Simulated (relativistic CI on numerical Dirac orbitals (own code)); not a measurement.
# Mo⁵⁺: relativistic CI calculation

- system: Mo⁵⁺.
- method: Dirac-Coulomb-Breit CI, KLI orbitals optimised for each configuration, model QED (radiative potential, 1s self-energy scaled to tabulated hydrogen-like ionisation energies), valence Slater integrals scaled by 0.8, one configuration in a parametric crystal field (relativistic CI on numerical Dirac orbitals, in-house)

Input:
```
atom Mo  Z=42  charge=5  electrons=37
nucleus A=98  rms_radius_fm=4.4091
hamiltonian dirac-coulomb  breit=on  qed=on  c_scale=1
orbitals kli  potential=per-configuration
slater_scale 0.8
correlation none
mixing on
configurations
  [Kr] 4d
end
crystal_field Oh 10Dq=57750
```

The program writes its results to a structured record and prints no log; tables and figures of this report are taken from that record.

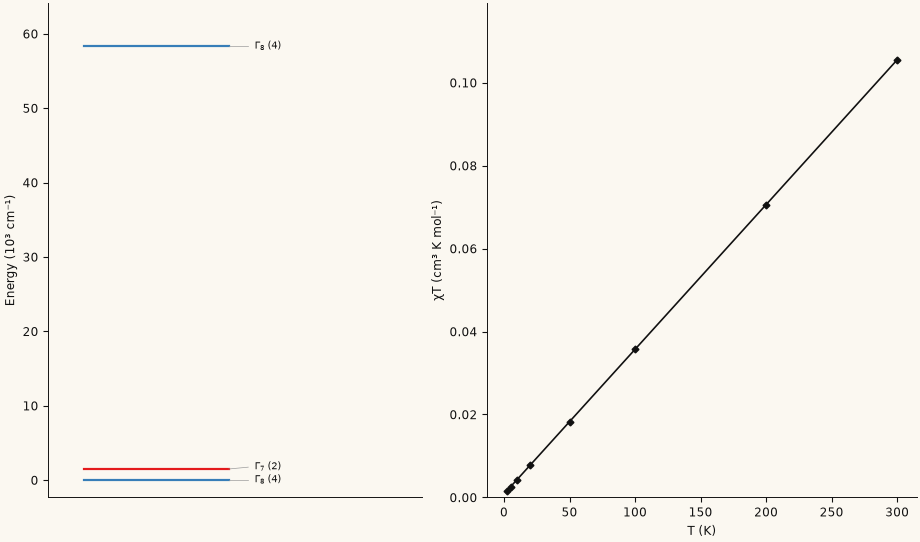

Mo⁵⁺ (4d) in a field of Oh symmetry with 10Dq = 57,750 cm⁻¹. Labels give the double-group representation and, in brackets, the degeneracy; the lowest 3 of 3 levels are drawn. One open-shell configuration in a parametric field without covalency; powder susceptibility by Van Vleck's formula. The ground level is Γ₈, a quartet, with total spin S = 0.50 (from expectation values). The next level lies at 1,500 cm⁻¹ (Γ₇). The field lowers the ground state by 22,100 cm⁻¹ against the free ion. χT is close to 0 cm³ K mol⁻¹ at 2 K, 0.0183 at 50 K and 0.106 at 300 K, an effective moment of 0.92 μB at room temperature.

Results in brief:

- outcome: converged
- levels computed: 3
- hardware: 1 CPU thread, shared host
